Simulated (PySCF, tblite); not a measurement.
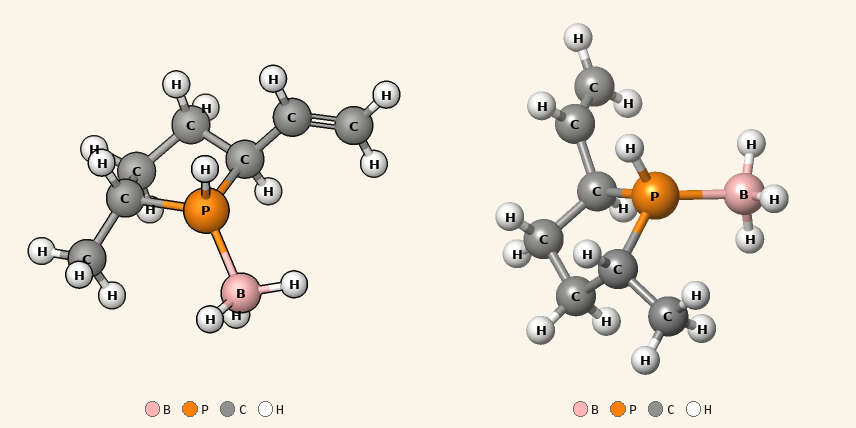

The same structure drawn twice, from different directions.

The computed structure is the end point of a GFN2-xTB optimisation. A GFN2-xTB frequency run at this geometry shows a minimum.

Description:

It has 25 atoms: 7 carbon, 16 hydrogen, 1 boron and 1 phosphorus (C₇H₁₆BP). Its SMILES string is `[BH3-][P@@H+]1[C@H](C)CC[C@H]1C=C`. Independent rings (smallest set): 1 of 5 members. Among its groups: alkene, B–H bond. This geometry has C1 symmetry. Coordination, clear cases only: 1 B tetrahedral; 5 C tetrahedral; 2 C trigonal planar.

More results for the same structure follow; atom numbers are the same in all pictures, views and colours differ.

## Geometry

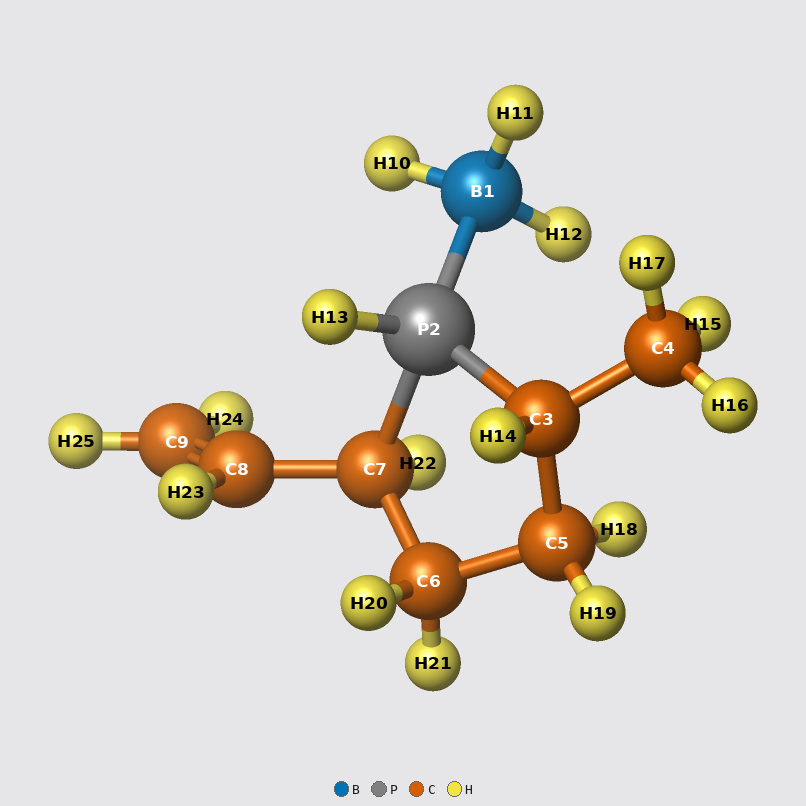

The atoms are numbered. A GFN2-xTB frequency run at this geometry shows a minimum.

List the bonds and their lengths. Leave out bonds to hydrogen.

| bond | length (Å) | order |
| --- | --- | --- |
| B1–P2 | 1.910 | single |
| P2–C3 | 1.870 | single |
| P2–C7 | 1.864 | single |
| C3–C4 | 1.522 | single |
| C3–C5 | 1.532 | single |
| C5–C6 | 1.524 | single |
| C6–C7 | 1.533 | single |
| C7–C8 | 1.490 | single |
| C8–C9 | 1.321 | double |

## Electronic properties

A GFN2-xTB frequency run at this geometry shows a minimum. Properties computed with PBE0/pcSseg-1, gas phase (PySCF 2.14.0).

Computed properties:

- dipole moment: 4.87 D
- HOMO energy (Kohn–Sham orbital): −7.52 eV
- LUMO energy (Kohn–Sham orbital): −0.07 eV
- HOMO–LUMO gap: 7.45 eV

## Quadrupole coupling

A GFN2-xTB frequency run at this geometry shows a minimum. Electric field gradients from the ground-state density, PBE0/pcSseg-1 (PySCF 2.14.0), non-relativistic apart from any core potentials.

Give the largest field-gradient component, the quadrupole coupling constant and the asymmetry for 11B at B1 (Q = 40.59 mb).

| atom | V_zz (a.u.) | e²qQ/h (MHz) | η |
| --- | --- | --- | --- |
| B1 | 0.193 | 1.84 | 0.06 |

## Charges

The questions are on IAO charges. A GFN2-xTB frequency run at this geometry shows a minimum. Properties computed with PBE0/pcSseg-1, gas phase (PySCF 2.14.0).

Which atom carries the highest charge (most positive or least negative)?

P2 (0.86 e).

And the lowest?

B1 (−0.68 e).

List the IAO charges.

```
atom  value (e)
  B1      −0.68
  P2       0.86
  C3      −0.28
  C4      −0.42
  C5      −0.26
  C6      −0.25
  C7      −0.29
  C8      −0.14
  C9      −0.31
 H10       0.02
 H11       0.02
 H12       0.01
 H13      −0.03
 H14       0.14
 H15       0.15
 H16       0.14
 H17       0.15
 H18       0.14
 H19       0.14
 H20       0.13
 H21       0.15
 H22       0.15
 H23       0.14
 H24       0.15
 H25       0.16
```

The geometry is semi-empirical. Around B, P such bond lengths and angles can be off by a tenth of an ångström or more and by several degrees, and values that hang on the shape move with them.

One of the runs behind this, the PBE0/pcSseg-1 NMR shielding run (25 atoms in its input), took 2.9 min (wall time) on one thread (processor not recorded).
